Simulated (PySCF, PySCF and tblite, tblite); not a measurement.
# C5H10BrF: conformers and averaged spectra

Which conformers does C5H10BrF (`FCCCCCBr`) populate, and what do their averaged NMR parameters look like?

Programs: PySCF 2.14.0 with density-fitted response routines of our own, and tblite 0.8.0. All values are computed, except where a source is named. Atoms count from 0 throughout.

## 1. The starting structure

17 atoms, charge 0, multiplicity 1; geometry from: MMFF94s geometry.

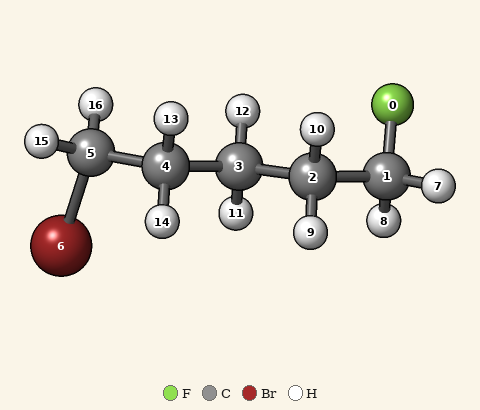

The starting geometry (fluorine green, carbon grey, bromine red, hydrogen white), atoms numbered.

## 2. GFN2-xTB relaxation, conformer 1

The job: settings as JSON, then the geometry in Å.

```
{"job": {"xc": "GFN2-xTB", "basis": "xTB", "kind": "relax"}, "charge": 0, "multiplicity": 1}
F     -2.480600    -1.040300    -1.448700
C     -2.532100    -0.069900    -0.498600
C     -1.281900    -0.199100     0.389400
C     -0.011200     0.061000    -0.422800
C      1.231700    -0.089400     0.478100
C      2.527700     0.101900    -0.298400
Br     2.833400     1.982600    -0.720900
H     -3.430400    -0.219400     0.104100
H     -2.577100     0.896300    -0.982600
H     -1.363300     0.519900     1.216800
H     -1.259700    -1.204300     0.815900
H     -0.056000     1.052700    -0.853200
H      0.044600    -0.659900    -1.233900
H      1.241300    -1.097100     0.899900
H      1.171400     0.624200     1.312500
H      3.386800    -0.201300     0.324000
H      2.548500    -0.445700    -1.236300
```

Launch:

```console
> OMP_NUM_THREADS=1 python ens_run.py task.json out
```

This one command runs the whole study; its stages follow in the order run.

Log:

```text
step      E/eV     max force
  0    -670.14260    1.091
  1    -670.17091    0.211
  2    -670.17465    0.167
  3    -670.17795    0.132
  4    -670.17948    0.121
  5    -670.18061    0.066
  6    -670.18131    0.075
  7    -670.18196    0.067
  8    -670.18246    0.056
  9    -670.18293    0.055
 10    -670.18343    0.057
 11    -670.18397    0.071
 12    -670.18449    0.055
 13    -670.18496    0.046
 14    -670.18541    0.051
 15    -670.18586    0.054
 16    -670.18630    0.050
 17    -670.18672    0.057
 18    -670.18714    0.057
 19    -670.18755    0.058
 20    -670.18794    0.055
 21    -670.18831    0.054
 22    -670.18867    0.048
 23    -670.18901    0.046
 24    -670.18930    0.047
 25    -670.18953    0.050
 26    -670.18973    0.036
 27    -670.18973    0.036
 28    -670.18983    0.028
 29    -670.19004    0.024
 30    -670.19010    0.026
 31    -670.19025    0.024
 32    -670.19032    0.023
 33    -670.19038    0.021
 34    -670.19043    0.021
 35    -670.19047    0.016
 36    -670.19051    0.013
 37    -670.19054    0.013
 38    -670.19056    0.014
 39    -670.19058    0.011
 40    -670.19060    0.009
 41    -670.19062    0.009
 42    -670.19063    0.011
 43    -670.19064    0.009
 44    -670.19066    0.009
 45    -670.19067    0.007
 46    -670.19068    0.008
 47    -670.19069    0.009
 48    -670.19071    0.010
 49    -670.19073    0.010
 50    -670.19074    0.011
 51    -670.19076    0.013
 52    -670.19079    0.013
 53    -670.19081    0.013
 54    -670.19083    0.009
 55    -670.19084    0.005
 56    -670.19085    0.004
```

Wall time 0.26 s (1 thread of Arm Neoverse V2, shared host).

Relaxing gained 0.048 eV and moved the atoms by 0.07 Å on average (rms).

GFN2-xTB relaxation, conformer 2:

The job: settings as JSON, then the geometry in Å.

```
{"job": {"xc": "GFN2-xTB", "basis": "xTB", "kind": "relax"}, "charge": 0, "multiplicity": 1}
F      3.627500    -0.398400     0.007700
C      2.503400     0.380000     0.146600
C      1.293500    -0.491900    -0.087700
C     -0.010800     0.319500     0.034500
C     -1.238100    -0.576000    -0.190900
C     -2.553400     0.194100    -0.152900
Br    -3.011200     0.690300     1.671000
H      2.578300     1.203200    -0.557000
H      2.519300     0.781400     1.171900
H      1.351600    -0.933300    -1.086800
H      1.286100    -1.327900     0.614600
H     -0.009700     1.134000    -0.677800
H     -0.059400     0.759800     1.052700
H     -1.244300    -1.399000     0.523100
H     -1.149600    -1.020000    -1.190900
H     -2.515900     1.118400    -0.723700
H     -3.374300    -0.422200    -0.504000
```

Log:

```text
step      E/eV     max force
  0    -670.13551    0.968
  1    -670.15931    0.212
  2    -670.16301    0.135
  3    -670.16672    0.136
  4    -670.16807    0.120
  5    -670.16931    0.063
  6    -670.16977    0.057
  7    -670.17017    0.046
  8    -670.17050    0.046
  9    -670.17082    0.044
 10    -670.17111    0.045
 11    -670.17144    0.050
 12    -670.17186    0.058
 13    -670.17242    0.081
 14    -670.17302    0.070
 15    -670.17358    0.056
 16    -670.17408    0.063
 17    -670.17459    0.066
 18    -670.17515    0.074
 19    -670.17569    0.050
 20    -670.17608    0.043
 21    -670.17634    0.036
 22    -670.17634    0.036
 23    -670.17643    0.028
 24    -670.17666    0.026
 25    -670.17673    0.024
 26    -670.17691    0.025
 27    -670.17699    0.024
 28    -670.17709    0.026
 29    -670.17718    0.029
 30    -670.17725    0.020
 31    -670.17729    0.013
 32    -670.17732    0.013
 33    -670.17736    0.018
 34    -670.17738    0.015
 35    -670.17740    0.009
 36    -670.17742    0.009
 37    -670.17744    0.014
 38    -670.17747    0.016
 39    -670.17749    0.011
 40    -670.17751    0.011
 41    -670.17753    0.015
 42    -670.17757    0.023
 43    -670.17761    0.022
 44    -670.17764    0.015
 45    -670.17768    0.015
 46    -670.17771    0.016
 47    -670.17774    0.017
 48    -670.17776    0.010
 49    -670.17777    0.010
 50    -670.17779    0.009
 51    -670.17780    0.009
 52    -670.17781    0.008
 53    -670.17781    0.006
 54    -670.17782    0.007
 55    -670.17783    0.008
 56    -670.17783    0.006
 57    -670.17784    0.005
 58    -670.17784    0.006
 59    -670.17785    0.008
 60    -670.17785    0.008
 61    -670.17786    0.005
 62    -670.17786    0.006
 63    -670.17787    0.007
 64    -670.17788    0.008
 65    -670.17788    0.007
 66    -670.17789    0.008
 67    -670.17790    0.008
 68    -670.17791    0.010
 69    -670.17792    0.009
 70    -670.17792    0.009
 71    -670.17794    0.010
 72    -670.17795    0.009
 73    -670.17796    0.010
 74    -670.17798    0.008
 75    -670.17799    0.007
 76    -670.17799    0.005
 77    -670.17800    0.004
 78    -670.17800    0.004
```

Run time: 0.36 s. Hardware: 1 thread of Arm Neoverse V2, shared host.

Relaxing gained 0.042 eV and moved the atoms by 0.07 Å on average (rms).

## 3. GFN2-xTB relaxation, conformer 3

The job: settings as JSON, then the geometry in Å.

```
{"job": {"xc": "GFN2-xTB", "basis": "xTB", "kind": "relax"}, "charge": 0, "multiplicity": 1}
F     -2.479400     1.544100     0.659200
C     -2.547500     0.236700     0.309500
C     -1.321200    -0.116800    -0.525600
C     -0.027300     0.099800     0.235900
C      1.189300    -0.263400    -0.604200
C      2.476800    -0.043200     0.155800
Br     4.003600    -0.517600    -0.962400
H     -3.462100     0.073100    -0.235200
H     -2.570600    -0.361400     1.240700
H     -1.410700    -1.154800    -0.859800
H     -1.327300     0.523800    -1.421400
H     -0.037100    -0.533100     1.149400
H      0.042100     1.137800     0.582100
H      1.193600     0.349600    -1.524900
H      1.115400    -1.299300    -0.932600
H      2.615200     1.006100     0.453300
H      2.540400    -0.669400     1.053400
```

Log:

```text
step      E/eV     max force
  0    -670.13524    1.063
  1    -670.16517    0.191
  2    -670.16715    0.151
  3    -670.17055    0.140
  4    -670.17194    0.131
  5    -670.17298    0.061
  6    -670.17329    0.042
  7    -670.17350    0.043
  8    -670.17368    0.038
  9    -670.17368    0.038
 10    -670.17377    0.032
 11    -670.17390    0.023
 12    -670.17397    0.032
 13    -670.17413    0.034
 14    -670.17424    0.021
 15    -670.17431    0.020
 16    -670.17437    0.019
 17    -670.17442    0.019
 18    -670.17449    0.018
 19    -670.17454    0.014
 20    -670.17458    0.016
 21    -670.17460    0.014
 22    -670.17463    0.014
 23    -670.17466    0.017
 24    -670.17469    0.019
 25    -670.17473    0.016
 26    -670.17477    0.016
 27    -670.17480    0.017
 28    -670.17482    0.018
 29    -670.17484    0.015
 30    -670.17486    0.014
 31    -670.17489    0.012
 32    -670.17491    0.013
 33    -670.17494    0.015
 34    -670.17498    0.017
 35    -670.17501    0.016
 36    -670.17503    0.010
 37    -670.17504    0.008
 38    -670.17505    0.008
 39    -670.17506    0.008
 40    -670.17506    0.005
 41    -670.17507    0.005
 42    -670.17507    0.005
 43    -670.17508    0.007
 44    -670.17508    0.004
 45    -670.17508    0.004
 46    -670.17509    0.004
 47    -670.17509    0.006
 48    -670.17509    0.004
 49    -670.17509    0.003
```

Run time: 0.25 s. Hardware: 1 thread of Arm Neoverse V2, shared host.

Gain 0.040 eV; displacement 0.03 Å root mean square.

**GFN2-xTB relaxation, conformer 4**

The job: settings as JSON, then the geometry in Å.

```
{"job": {"xc": "GFN2-xTB", "basis": "xTB", "kind": "relax"}, "charge": 0, "multiplicity": 1}
F     -2.000800     1.184700    -0.633900
C     -2.269900    -0.022500    -0.091500
C     -1.129600    -0.994400    -0.414900
C      0.179900    -0.674700     0.290100
C      0.829900     0.631300    -0.138600
C      2.179200     0.877200     0.502800
Br     3.561900    -0.253600    -0.277500
H     -3.205800    -0.378500    -0.493000
H     -2.376600     0.099100     0.999300
H     -1.456300    -2.003800    -0.131200
H     -0.973500    -0.992200    -1.503000
H      0.860500    -1.519800     0.106400
H      0.007200    -0.659700     1.392400
H      0.181200     1.463600     0.136900
H      0.917400     0.664500    -1.236700
H      2.515400     1.905900     0.344100
H      2.173000     0.684800     1.584100
```

Log:

```text
step      E/eV     max force
  0    -670.12007    1.179
  1    -670.15545    0.251
  2    -670.15985    0.206
  3    -670.16550    0.168
  4    -670.16814    0.150
  5    -670.17004    0.074
  6    -670.17095    0.066
  7    -670.17186    0.073
  8    -670.17272    0.074
  9    -670.17345    0.064
 10    -670.17396    0.044
 11    -670.17438    0.059
 12    -670.17482    0.061
 13    -670.17532    0.057
 14    -670.17587    0.061
 15    -670.17644    0.060
 16    -670.17699    0.064
 17    -670.17756    0.070
 18    -670.17817    0.057
 19    -670.17881    0.062
 20    -670.17939    0.056
 21    -670.17987    0.045
 22    -670.18029    0.058
 23    -670.18073    0.053
 24    -670.18116    0.056
 25    -670.18150    0.038
 26    -670.18150    0.038
 27    -670.18163    0.029
 28    -670.18184    0.023
 29    -670.18191    0.025
 30    -670.18204    0.021
 31    -670.18211    0.023
 32    -670.18221    0.021
 33    -670.18229    0.019
 34    -670.18234    0.014
 35    -670.18238    0.014
 36    -670.18241    0.017
 37    -670.18244    0.013
 38    -670.18246    0.011
 39    -670.18248    0.011
 40    -670.18250    0.016
 41    -670.18253    0.019
 42    -670.18256    0.014
 43    -670.18260    0.013
 44    -670.18263    0.015
 45    -670.18267    0.021
 46    -670.18272    0.026
 47    -670.18278    0.024
 48    -670.18284    0.018
 49    -670.18289    0.017
 50    -670.18294    0.020
 51    -670.18299    0.018
 52    -670.18304    0.018
 53    -670.18309    0.017
 54    -670.18312    0.014
 55    -670.18315    0.011
 56    -670.18317    0.012
 57    -670.18319    0.012
 58    -670.18321    0.015
 59    -670.18324    0.014
 60    -670.18327    0.014
 61    -670.18330    0.014
 62    -670.18333    0.015
 63    -670.18336    0.014
 64    -670.18340    0.018
 65    -670.18344    0.017
 66    -670.18348    0.014
 67    -670.18352    0.013
 68    -670.18354    0.012
 69    -670.18357    0.012
 70    -670.18360    0.015
 71    -670.18364    0.018
 72    -670.18368    0.017
 73    -670.18372    0.015
 74    -670.18376    0.015
 75    -670.18379    0.016
 76    -670.18383    0.018
 77    -670.18388    0.023
 78    -670.18396    0.022
 79    -670.18404    0.021
 80    -670.18410    0.015
 81    -670.18413    0.015
 82    -670.18415    0.012
 83    -670.18417    0.010
 84    -670.18418    0.009
 85    -670.18419    0.006
 86    -670.18420    0.006
 87    -670.18420    0.005
 88    -670.18421    0.005
 89    -670.18421    0.005
 90    -670.18421    0.004
 91    -670.18422    0.006
 92    -670.18422    0.007
 93    -670.18423    0.009
 94    -670.18423    0.008
 95    -670.18423    0.005
 96    -670.18424    0.004
 97    -670.18424    0.007
 98    -670.18425    0.009
 99    -670.18425    0.008
100    -670.18425    0.003
```

It took 0.47 s on 1 thread of Arm Neoverse V2, shared host.

Relaxing gained 0.064 eV and moved the atoms by 0.12 Å on average (rms).

## 4. GFN2-xTB relaxation, conformer 5

The job: settings as JSON, then the geometry in Å.

```
{"job": {"xc": "GFN2-xTB", "basis": "xTB", "kind": "relax"}, "charge": 0, "multiplicity": 1}
F     -1.620600     1.304300     1.337500
C     -2.152900     0.591000     0.300300
C     -1.400600    -0.740700     0.197500
C      0.016800    -0.599100    -0.358100
C      0.949300     0.207900     0.559800
C      2.404500     0.131300     0.124800
Br     2.725200     1.135600    -1.516200
H     -2.062000     1.186100    -0.600100
H     -3.201200     0.414700     0.531000
H     -1.382600    -1.223100     1.181000
H     -1.975300    -1.396800    -0.480300
H     -0.026700    -0.167100    -1.349700
H      0.421900    -1.616200    -0.458200
H      0.878300    -0.178000     1.573300
H      0.624600     1.265100     0.582100
H      3.055100     0.589100     0.893300
H      2.739000    -0.891900    -0.049300
```

Log:

```text
step      E/eV     max force
  0    -670.13106    0.857
  1    -670.15789    0.259
  2    -670.16182    0.190
  3    -670.16587    0.132
  4    -670.16792    0.122
  5    -670.16960    0.080
  6    -670.17056    0.068
  7    -670.17142    0.070
  8    -670.17214    0.060
  9    -670.17281    0.057
 10    -670.17338    0.057
 11    -670.17387    0.052
 12    -670.17428    0.049
 13    -670.17472    0.053
 14    -670.17521    0.054
 15    -670.17576    0.072
 16    -670.17632    0.065
 17    -670.17691    0.053
 18    -670.17753    0.062
 19    -670.17820    0.072
 20    -670.17885    0.060
 21    -670.17943    0.062
 22    -670.17993    0.053
 23    -670.18040    0.059
 24    -670.18080    0.056
 25    -670.18108    0.043
 26    -670.18126    0.035
 27    -670.18126    0.035
 28    -670.18132    0.026
 29    -670.18151    0.035
 30    -670.18157    0.038
 31    -670.18173    0.030
 32    -670.18182    0.025
 33    -670.18188    0.021
 34    -670.18192    0.019
 35    -670.18196    0.018
 36    -670.18200    0.018
 37    -670.18203    0.014
 38    -670.18206    0.019
 39    -670.18209    0.017
 40    -670.18211    0.013
 41    -670.18214    0.014
 42    -670.18217    0.021
 43    -670.18222    0.027
 44    -670.18227    0.024
 45    -670.18233    0.019
 46    -670.18239    0.021
 47    -670.18243    0.019
 48    -670.18249    0.018
 49    -670.18254    0.020
 50    -670.18260    0.018
 51    -670.18265    0.018
 52    -670.18270    0.019
 53    -670.18275    0.019
 54    -670.18281    0.020
 55    -670.18285    0.015
 56    -670.18289    0.012
 57    -670.18291    0.010
 58    -670.18293    0.011
 59    -670.18295    0.013
 60    -670.18299    0.017
 61    -670.18302    0.019
 62    -670.18306    0.014
 63    -670.18309    0.012
 64    -670.18312    0.012
 65    -670.18313    0.011
 66    -670.18315    0.009
 67    -670.18316    0.008
 68    -670.18317    0.006
 69    -670.18318    0.007
 70    -670.18318    0.006
 71    -670.18320    0.009
 72    -670.18321    0.009
 73    -670.18322    0.008
 74    -670.18324    0.008
 75    -670.18325    0.009
 76    -670.18327    0.011
 77    -670.18328    0.011
 78    -670.18330    0.009
 79    -670.18331    0.008
 80    -670.18332    0.007
 81    -670.18333    0.007
 82    -670.18334    0.006
 83    -670.18334    0.005
 84    -670.18335    0.004
 85    -670.18335    0.004
```

Wall time 0.4 s (1 thread of Arm Neoverse V2, shared host).

Gain 0.052 eV; displacement 0.10 Å root mean square.

GFN2-xTB relaxation, conformer 6:

The job: settings as JSON, then the geometry in Å.

```
{"job": {"xc": "GFN2-xTB", "basis": "xTB", "kind": "relax"}, "charge": 0, "multiplicity": 1}
F      3.347800     0.616800    -0.627900
C      2.049800     0.782800    -0.216000
C      1.445900    -0.601200    -0.022200
C      0.009400    -0.555600     0.515800
C     -0.999500     0.047000    -0.447900
C     -2.441400    -0.053900     0.030100
Br    -2.776900     1.209500     1.473500
H      1.537800     1.373200    -0.958500
H      2.080200     1.333800     0.734900
H      1.459800    -1.137700    -0.975600
H      2.066700    -1.175800     0.658400
H      0.000700    -0.019000     1.475400
H     -0.298600    -1.591300     0.761300
H     -0.920100    -0.488900    -1.411900
H     -0.748100     1.103800    -0.657200
H     -3.139100     0.216000    -0.751400
H     -2.681600    -1.047500     0.409400
```

Log:

```text
step      E/eV     max force
  0    -670.11599    0.817
  1    -670.14196    0.269
  2    -670.14655    0.136
  3    -670.15078    0.108
  4    -670.15234    0.114
  5    -670.15379    0.062
  6    -670.15440    0.053
  7    -670.15493    0.051
  8    -670.15537    0.054
  9    -670.15578    0.058
 10    -670.15616    0.044
 11    -670.15662    0.058
 12    -670.15720    0.060
 13    -670.15785    0.087
 14    -670.15844    0.074
 15    -670.15892    0.068
 16    -670.15939    0.074
 17    -670.15991    0.078
 18    -670.16045    0.087
 19    -670.16088    0.054
 20    -670.16117    0.047
 21    -670.16139    0.042
 22    -670.16161    0.056
 23    -670.16185    0.051
 24    -670.16206    0.033
 25    -670.16206    0.033
 26    -670.16215    0.024
 27    -670.16232    0.023
 28    -670.16237    0.025
 29    -670.16252    0.024
 30    -670.16261    0.025
 31    -670.16270    0.024
 32    -670.16279    0.021
 33    -670.16288    0.021
 34    -670.16296    0.017
 35    -670.16302    0.016
 36    -670.16307    0.016
 37    -670.16312    0.018
 38    -670.16316    0.017
 39    -670.16320    0.016
 40    -670.16322    0.013
 41    -670.16325    0.012
 42    -670.16327    0.015
 43    -670.16329    0.013
 44    -670.16331    0.012
 45    -670.16334    0.010
 46    -670.16336    0.011
 47    -670.16339    0.013
 48    -670.16341    0.013
 49    -670.16344    0.012
 50    -670.16346    0.011
 51    -670.16348    0.012
 52    -670.16350    0.010
 53    -670.16351    0.009
 54    -670.16352    0.008
 55    -670.16353    0.009
 56    -670.16355    0.011
 57    -670.16356    0.010
 58    -670.16357    0.009
 59    -670.16358    0.007
 60    -670.16359    0.010
 61    -670.16360    0.008
 62    -670.16360    0.004
 63    -670.16361    0.004
```

It took 0.3 s on 1 thread of Arm Neoverse V2, shared host.

The energy fell by 0.048 eV, and the atoms moved 0.07 Å (root mean square).

(Continued in part 2 of 4.)
